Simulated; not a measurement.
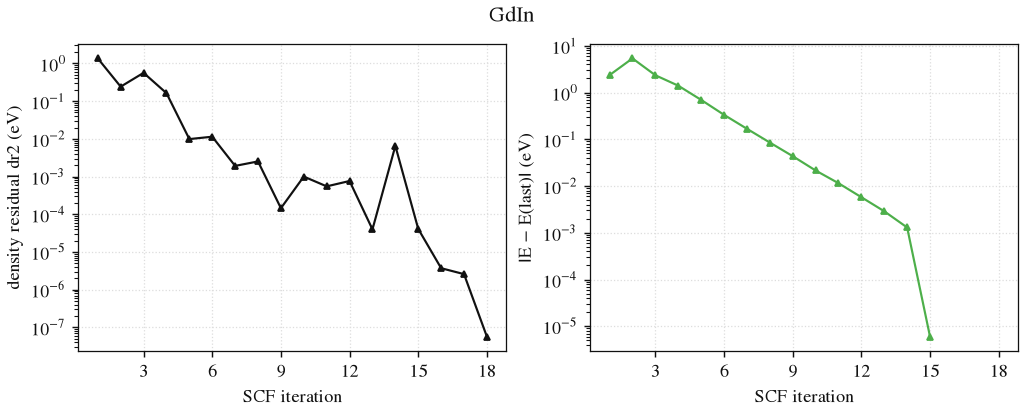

The plot shows the SCF iterations of a calculation: density residual dr2, distance of the Harris–Foulkes energy from its last value. Energy differences below 3 × 10⁻⁶ eV aren't drawn. dr2 is the charge part; the magnetisation has a residual of its own.

GdIn (2 atoms in the cell), run with an electronic-structure code.

```
crystal:
  lattice:
    - [3.8108378765, 0.0, 0.0]
    - [0.0, 3.8108378765, 0.0]
    - [0.0, 0.0, 3.8108378765]
  atoms:
    - { symbol: Gd, position: [0.0, 0.0, 0.0], spin: 7.71 }
    - { symbol: In, position: [0.5, 0.5, 0.5] }
  symmetry: { detect: false }
basis:
  xc_grid: 1
kpoints:
  mp_grid: { grid: [8, 8, 8] }
hamiltonian:
  xc: pbesol
scf:
  occupations: { method: gaussian, width: 0.05 }
  lower_state_search: "off"
output:
  forces: true
  eigenvalues: true
  stress: true
magnetization:
  spin_polarized: true
```

Command:
```bash
dft run input.yaml --threads 8 --pin off --max-ram 14336MiB --backend cpu --events-out ev --progress --plain --runs-dir out
```

Question: Did the calculation converge?

Answer: The run converged; it took 18 iterations. The residual falls unevenly and jumps up by a factor of two or more 3 times on the way down, most sharply at step 14 (by a factor of about 200). The program keeps the magnetisation out of the quasi-Newton mixer until iteration 12 and then restarts the mixer with it.

Time and hardware: the run behind this (2 atoms in its input) took 11 s of wall time on 8 threads of Intel Xeon Platinum 8488C (Sapphire Rapids), with a peak memory of 0.95 GiB. The host was shared, and the program was a development build.
